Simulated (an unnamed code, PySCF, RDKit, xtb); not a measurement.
# Which structure has the formula C3H3LiSi?, part 2 of 3

Task: start from the formula C3H3LiSi, draw up candidate structures, narrow them down in stages, and characterise the one that lies lowest at 298.15 K.

xtb, the unnamed code and PySCF; isolated molecules. The steps go on from the part before.

### 6 Third filter: density-functional geometries

6 candidates are relaxed at r2SCAN-D4/def2-SVP (chosen among the lowest in one piece). The first, c565a:

The input, input.yaml:

```yaml
crystal:
  periodic: [false, false, false]
  atoms:
    - symbol: C
      position_ang: [-1.603394, -1.519514, -2.213963]
    - symbol: C
      position_ang: [-0.760636, -0.614282, -1.515877]
    - symbol: C
      position_ang: [-1.054664, 0.714025, -1.920669]
    - symbol: Li
      position_ang: [-0.852852, -0.306297, -3.704434]
    - symbol: Si
      position_ang: [-2.805943, -0.050854, -1.980023]
    - symbol: H
      position_ang: [-1.735559, -2.513812, -1.785747]
    - symbol: H
      position_ang: [-0.209929, -0.869236, -0.606155]
    - symbol: H
      position_ang: [-0.745188, 1.522008, -1.255803]
basis:
  gaussian:
    orbitals: def2-SVP
hamiltonian:
  xc: r2scan
  dispersion: d4
scf:
  lower_state_search: off
relax:
  f_tol: 0.003
```

On the command line:

```console
$ dft run input.yaml --threads 2 --pin off --max-ram 4350MiB --events-out events.jsonl --progress --plain --runs-dir runs
```

The log of the run, shortened:

```text
Warning: RAYON_NUM_THREADS=2 ignored (pool sized by the plan → 2); use --threads N
[...]
Functional definition: r2SCAN
  name "r2SCAN"
[...]
980 factors; their error is unknown
[...]
mean field -11232.19595284 eV, -412.7755878111 hartree, gradient 5.2e-6 eV, S^2 0.000000; 0 other end points of the search recorded, 0 dependent functions left out
[...]
reference -11232.19596747 eV, -412.7755883488 hartree; 19, 19 occupied and 65, 65 virtual orbitals, 980 factors
[...]
Atom 4 at    -2.798023    -0.067654    -1.871324 Å, force    -0.001010     0.000244    -0.000637 eV/Å
Atom 5 at    -1.735580    -2.585773    -1.928750 Å, force     0.000238     0.000160    -0.000649 eV/Å
Atom 6 at    -0.220223    -0.868367    -0.592973 Å, force     0.000016     0.000041    -0.000012 eV/Å
Atom 7 at    -0.703187     1.617921    -1.377653 Å, force     0.000082    -0.000130    -0.000453 eV/Å
Dipole moment:     0.565031    -0.066251    -0.552481 e Å
Checks for a lower state left out: stability, starts, cluster_reference, orbital_swaps, neighbouring_geometries, increment
```

Run time: 12 s. Hardware: 2 threads of Arm Neoverse V2, shared host.

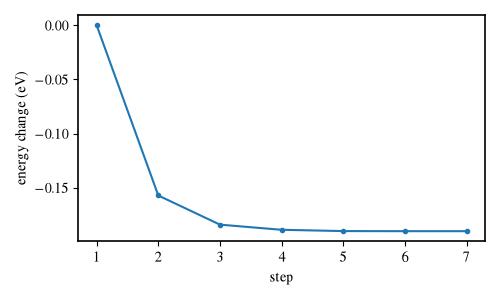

Energy along the run, all evaluated steps.

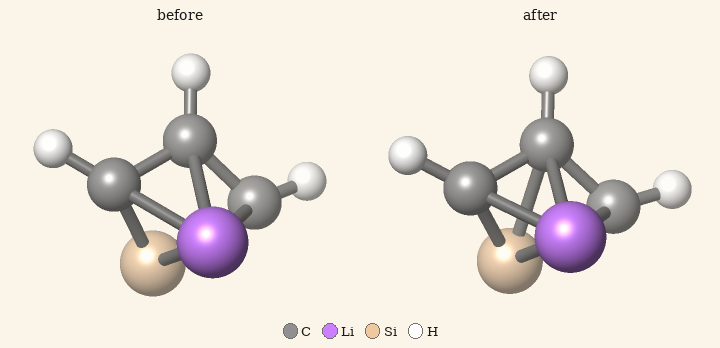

Before and after, at one scale.

After the run. Bond lengths: C1–C2 1.437 Å, C2–C3 1.437 Å, C1–Li4 2.003 Å, C2–Li4 2.107 Å, C3–Li4 2.003 Å, C1–Si5 1.903 Å, C3–Si5 1.903 Å, C1–H6 1.096 Å, C2–H7 1.106 Å, C3–H8 1.096 Å. Some angles: C1–C2–C3 110.4°, C1–C2–Li4 65.7°, C3–C2–Li4 65.7°, C2–C1–Li4 73.4°, C2–C1–Si5 76.5°, Li4–C1–Si5 85.3°, C2–C3–Li4 73.4°, C2–C3–Si5 76.5°, Li4–C3–Si5 85.3°, C1–Li4–C2 40.8°.

### 7 Ranking at r2SCAN-D4/def2-SVP

| label | spin | r2SCAN-D4/def2-SVP (kcal/mol) | r2SCAN-D4/def2-SVP, relaxed (kcal/mol) | time | note |
| --- | --- | --- | --- | --- | --- |
| c565a | singlet | 0.0 | 0.0 | 12 s |  |
| c945 | singlet | 11.7 | 0.2 | 29 s | rearranged to [CH2]1[CH]2[C]3[Si][Li]132 ‡ |
| c672a | singlet | 10.4 | 9.3 | 11 s | rearranged to [CH3][C]1[C]2[Li][Si]12 ‡ |
| c112 | singlet | 14.4 | 9.7 | 36 s | rearranged to [CH2][C]1[H][Li]2[Si][C]21 ‡ |
| c205a | singlet | 14.9 | 15.5 | 28 s | same minimum as c205ar |
| c205ar | singlet | 11.1 | 15.5 | 4.8 s |  |

‡ marks the bonded skeleton alone, with all bonds drawn single: no Lewis structure was assigned that passes a check against the bond lengths.

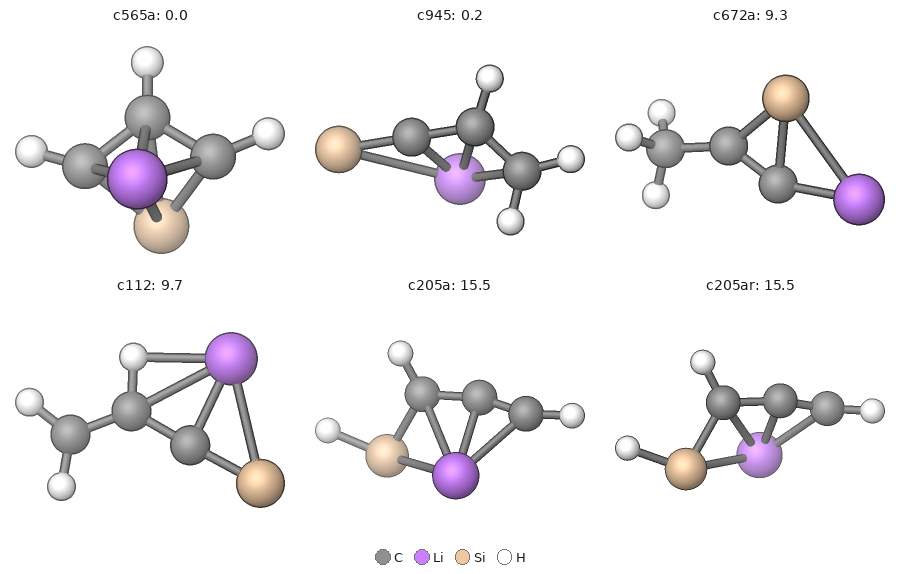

The relaxed structures, with energies at r2SCAN-D4/def2-SVP in kcal/mol.

### 8 Are they minima? Harmonic frequencies

The lowest few in one piece go on as finalists (c112, c205ar drop out). Harmonic vibrations at r2SCAN-D4/def2-SVP test each finalist and give the zero-point energy and the thermal terms. The first, c565a:

The input, input.yaml:

```yaml
basis:
  gaussian:
    orbitals: def2-SVP
crystal:
  periodic: [false, false, false]
  atoms:
    - {symbol: C, position_ang: [-1.634295, -1.533109, -2.215073]}
    - {symbol: C, position_ang: [-0.803840, -0.606677, -1.495516]}
    - {symbol: C, position_ang: [-1.076069, 0.740162, -1.916939]}
    - {symbol: Li, position_ang: [-0.796949, -0.334465, -3.584442]}
    - {symbol: Si, position_ang: [-2.798023, -0.067654, -1.871324]}
    - {symbol: H, position_ang: [-1.735580, -2.585773, -1.928750]}
    - {symbol: H, position_ang: [-0.220223, -0.868367, -0.592973]}
    - {symbol: H, position_ang: [-0.703187, 1.617921, -1.377653]}
hamiltonian:
  xc: r2scan
  dispersion: d4
scf:
  lower_state_search: "off"
phonons: {}
```

On the command line:

```console
$ dft run input.yaml --threads 2 --pin off --max-ram 4350MiB --events-out events.jsonl --progress --plain --runs-dir runs
```

The log of the run, shortened:

```text
Warning: RAYON_NUM_THREADS=2 ignored (pool sized by the plan → 2); use --threads N
[... 2 set-up lines as earlier in the session ...]
[...]
980 factors; their error is unknown
[...]
mean field -11232.38639998 eV, -412.7825866142 hartree, gradient 3.9e-6 eV, S^2 0.000000; 0 other end points of the search recorded, 0 dependent functions left out
[...]
reference -11232.38641501 eV, -412.7825871667 hartree; 19, 19 occupied and 65, 65 virtual orbitals, 980 factors
[...]
Atom 6 at    -0.220223    -0.868367    -0.592973 Å, force     0.000035     0.000042    -0.000025 eV/Å
Atom 7 at    -0.703187     1.617921    -1.377653 Å, force     0.000065    -0.000164    -0.000490 eV/Å
Dipole moment:     0.565032    -0.066252    -0.552476 e Å
Vibrations: 328.93 418.03 519.29 520.13 567.38 639.74 685.67 764.76 893.39 956.24 983.97 1045.18 1101.34 1233.84 1308.37 3038.61 3189.10 3189.26 cm⁻¹, zero-point energy 1.325592 eV
Checks for a lower state left out: stability, starts, cluster_reference, orbital_swaps, neighbouring_geometries, increment
```

It took 69 s on 2 threads of Arm Neoverse V2, shared host.

### 9 Zero-point energy and free-energy terms

At 298.15 K and 1 atm, ideal gas, rigid rotor and harmonic oscillator:

| label | SMILES | spin | point group | lowest mode (cm⁻¹) | zero-point (kcal/mol) | G − E (kcal/mol) |
| --- | --- | --- | --- | --- | --- | --- |
| c565a | [CH]12[CH]3[Si]4[CH]1[Li]234 ‡ | singlet | Cs | 329 | 30.6 | 13.5 |
| c945 | [CH2]1[CH]2[C]3[Si][Li]132 ‡ | singlet | C1 | 167 | 30.5 | 12.2 |
| c672a | [CH3][C]1[C]2[Li][Si]12 ‡ | singlet | Cs | 77 | 30.4 | 11.9 |

Chiral structures get −RT ln 2 for their mirror image.

‡ marks the bonded skeleton alone, with all bonds drawn single: no Lewis structure was assigned that passes a check against the bond lengths.

### 10 Energies at the top level

Single points at CCSD(T)/def2-TZVP on the refined geometries decide the order.

c565a, CCSD(T)/def2-TZVP:

input.yaml, as its differences from that of step 8:

```diff
@@ -1,4 +1 @@
-basis:
-  gaussian:
-    orbitals: def2-SVP
 crystal:
@@ -14,7 +11,4 @@
     - {symbol: H, position_ang: [-0.703187, 1.617921, -1.377653]}
-hamiltonian:
-  xc: r2scan
-  dispersion: d4
-scf:
-  lower_state_search: "off"
-phonons: {}
+basis:
+  gaussian: {orbitals: def2-TZVP}
+correlation: {method: ccsd_t, frozen_orbitals: {C: 1, H: 0, Li: 0, Si: 5}}
```

On the command line:

```console
$ dft run input.yaml --threads 2 --pin off --max-ram 4350MiB --events-out events.jsonl --progress --plain --runs-dir runs
```

The log of the run, shortened:

```text
Warning: RAYON_NUM_THREADS=2 ignored (pool sized by the plan → 2); use --threads N
Functional definition: HF
  name "HF"
[...]
1108 factors; integrals over basis functions are off by at most 1.3e-3 eV
[...]
mean field -11202.72712744 eV, -411.6926284521 hartree, gradient 2.0e-6 eV, S^2 0.000000; 0 other end points of the search recorded, 0 dependent functions left out
8 core orbitals not correlated: weight in the atoms' cores, before any rotation towards them, 1.000 or more for the frozen orbitals, at most 0.000 for the correlated occupied ones
reference -11202.72712744 eV, -411.6926284521 hartree; 11, 11 occupied and 143, 143 virtual orbitals, 1108 factors
second order -17.11927611 eV of doubles, -0.00000000 eV of singles
cycle   1  -17.17517114 eV  change   -5.6e-2 eV  update   1.2e-1
[...]
cycle  12  -17.80840518 eV  change    5.9e-7 eV  update   4.2e-6
perturbative correction -0.98445257 eV, -0.0361779645 hartree
Total energy: -11221.51998518 eV, -412.3832532359 hartree
```

It took 24 s on 2 threads of Arm Neoverse V2, shared host; peak memory 1.3 GiB.

### 11 c945 at CCSD(T)/def2-TZVP

The input, input.yaml:

```yaml
crystal:
  periodic: [false, false, false]
  atoms:
    - {symbol: C, position_ang: [0.087127, 0.700552, -0.918207]}
    - {symbol: C, position_ang: [-0.966170, 0.373371, -0.037879]}
    - {symbol: C, position_ang: [1.340759, 0.125760, -0.919174]}
    - {symbol: Li, position_ang: [-0.226531, -1.415614, -0.604700]}
    - {symbol: Si, position_ang: [-2.229964, -0.149921, 0.925611]}
    - {symbol: H, position_ang: [2.083848, 0.368879, -1.683231]}
    - {symbol: H, position_ang: [-0.131040, 1.398777, -1.746223]}
    - {symbol: H, position_ang: [1.691009, -0.451895, -0.048838]}
basis:
  gaussian:
    orbitals: def2-TZVP
correlation:
  method: ccsd_t
  frozen_orbitals: {C: 1, H: 0, Li: 0, Si: 5}
```

On the command line:

```console
$ dft run input.yaml --threads 2 --pin off --max-ram 4350MiB --events-out events.jsonl --progress --plain --runs-dir runs
```

The log of the run, shortened:

```text
Warning: RAYON_NUM_THREADS=2 ignored (pool sized by the plan → 2); use --threads N
[... 2 set-up lines as earlier in the session ...]
[...]
1110 factors; integrals over basis functions are off by at most 1.1e-3 eV
[...]
mean field -11202.83909745 eV, -411.6967432742 hartree, gradient 3.3e-6 eV, S^2 0.000000; 1 other end points of the search recorded, 0 dependent functions left out; unrestricted orbitals would lower it
8 core orbitals not correlated: weight in the atoms' cores, before any rotation towards them, 1.000 or more for the frozen orbitals, at most 0.000 for the correlated occupied ones
reference -11202.83909745 eV, -411.6967432742 hartree; 11, 11 occupied and 143, 143 virtual orbitals, 1110 factors
second order -16.98790052 eV of doubles, -0.00000000 eV of singles
cycle   1  -17.02212464 eV  change   -3.4e-2 eV  update   1.2e-1
[...]
cycle  12  -17.70137886 eV  change   -9.0e-6 eV  update   9.2e-6
perturbative correction -1.00830796 eV, -0.0370546341 hartree
Total energy: -11221.54878427 eV, -412.3843115828 hartree
```

Wall time 25 s (2 threads of Arm Neoverse V2, shared host); peak memory 1.3 GiB.

For c945 the log finds that unrestricted Hartree-Fock orbitals lie lower, a sign to watch the closed-shell reference there.

### 12 Free energies and the winner

Energies in kcal/mol from c945; G adds the thermal terms to the CCSD(T)/def2-TZVP energy.

| label | SMILES | spin | r2SCAN-D4/def2-SVP, relaxed | HF/def2-TZVP | MP2/def2-TZVP | CCSD(T)/def2-TZVP | G | share at equilibrium | T1 |
| --- | --- | --- | --- | --- | --- | --- | --- | --- | --- |
| c945 | [CH2]1[CH]2[C]3[Si][Li]132 ‡ | singlet | 0.0 | 0.0 | 0.0 | 0.0 | 0.0 | 96.9 % | 0.016 |
| c565a | [CH]12[CH]3[Si]4[CH]1[Li]234 ‡ | singlet | -0.2 | 2.6 | -0.4 | 0.7 | 2.0 | 3.1 % | 0.018 |
| c672a | [CH3][C]1[C]2[Li][Si]12 ‡ | singlet | 9.1 | 3.0 | 8.2 | 8.3 | 8.0 | < 0.1 % | 0.013 |

‡ marks the bonded skeleton alone, with all bonds drawn single: no Lewis structure was assigned that passes a check against the bond lengths.

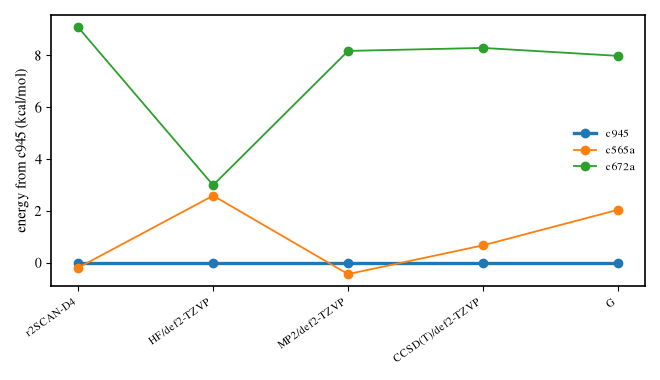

The finalists at each level, measured from c945.

Lowest found: c945, `[CH2]1[CH]2[C]3[Si][Li]132` ‡, a singlet of point group C1. Bond lengths: C1–C2 1.411 Å, C1–C3 1.379 Å, C1–Li4 2.162 Å, C2–Li4 2.017 Å, C2–Si5 1.673 Å, C3–H6 1.093 Å, C1–H7 1.105 Å, C3–H8 1.102 Å. Some angles: C1–C2–Li4 75.9°, C1–C2–Si5 174.6°, Li4–C2–Si5 99.3°, C2–C1–C3 125.6°, C2–C1–Li4 64.8°, C3–C1–Li4 74.0°, C1–Li4–C2 39.3°, C2–C1–H7 117.8°, C3–C1–H7 116.3°, Li4–C1–H7 134.3°.

```xyz
8

C     0.0871    0.7006   -0.9182
C    -0.9662    0.3734   -0.0379
C     1.3408    0.1258   -0.9192
Li   -0.2265   -1.4156   -0.6047
Si   -2.2300   -0.1499    0.9256
H     2.0838    0.3689   -1.6832
H    -0.1310    1.3988   -1.7462
H     1.6910   -0.4519   -0.0488
```

‡ marks the bonded skeleton alone, with all bonds drawn single: no Lewis structure was assigned that passes a check against the bond lengths.

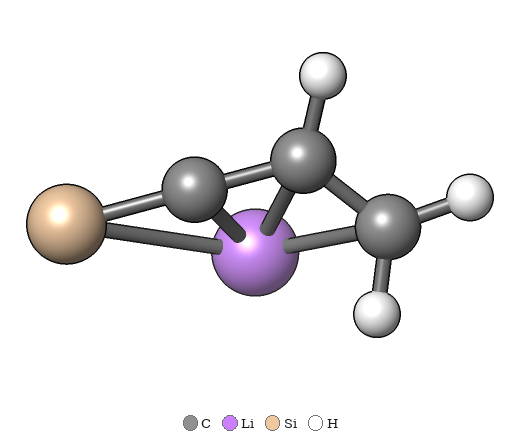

The lowest structure found, seen from a chosen angle (carbon grey, lithium purple, silicon light orange, hydrogen white).

### 13 Density, orbitals and dipole (PBE0/def2-TZVPD)

input.yaml, as its differences from that of step 11:

```diff
@@ -13,5 +13,8 @@
   gaussian:
-    orbitals: def2-TZVP
-correlation:
-  method: ccsd_t
-  frozen_orbitals: {C: 1, H: 0, Li: 0, Si: 5}
+    orbitals: def2-TZVPD
+magnetization:
+  spin_polarized: false
+  initial_magnetization: 0
+hamiltonian:
+  xc: pbe0
+output: {forces: true, orbitals: {seedname: orbitals}}
```

On the command line:

```console
$ dft run input.yaml --threads 2 --pin off --max-ram 4350MiB --events-out events.jsonl --progress --plain --runs-dir runs
```

The log of the run, shortened:

```text
Warning: RAYON_NUM_THREADS=2 ignored (pool sized by the plan → 2); use --threads N
Functional definition: PBE0
  name "PBE0"
[...]
1136 factors; their error is unknown
[...]
mean field -11233.70003057 eV, -412.8308616479 hartree, gradient 2.1e-5 eV, S^2 0.000000; 0 other end points of the search recorded, 0 dependent functions left out
[...]
reference -11233.70007425 eV, -412.8308632534 hartree; 19, 19 occupied and 179, 179 virtual orbitals, 1136 factors
[...]
Atom 3 at    -0.226531    -1.415614    -0.604700 Å, force    -0.034936     0.106992     0.005818 eV/Å
Atom 4 at    -2.229964    -0.149921     0.925611 Å, force     0.514198     0.187233    -0.390102 eV/Å
Atom 5 at     2.083848     0.368879    -1.683231 Å, force    -0.272263    -0.093513     0.248492 eV/Å
Atom 6 at    -0.131040     1.398777    -1.746223 Å, force     0.068329    -0.240852     0.279671 eV/Å
Atom 7 at     1.691009    -0.451895    -0.048838 Å, force    -0.108130     0.191755    -0.274554 eV/Å
Dipole moment:     0.492554    -0.742850    -0.497679 e Å
```

Wall time 4.8 s (2 threads of Arm Neoverse V2, shared host).

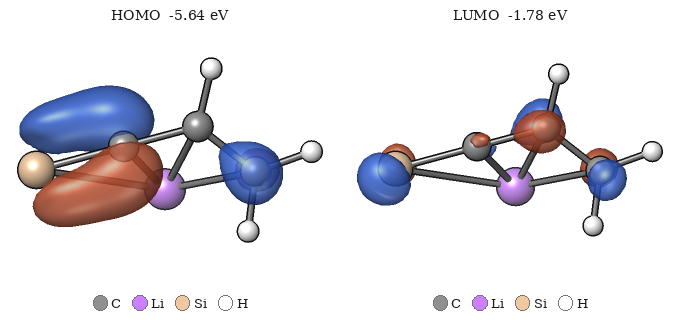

Frontier orbitals of this run, surfaces at ±0.2 Å^-3/2.

(Continued in part 3 of 3.)
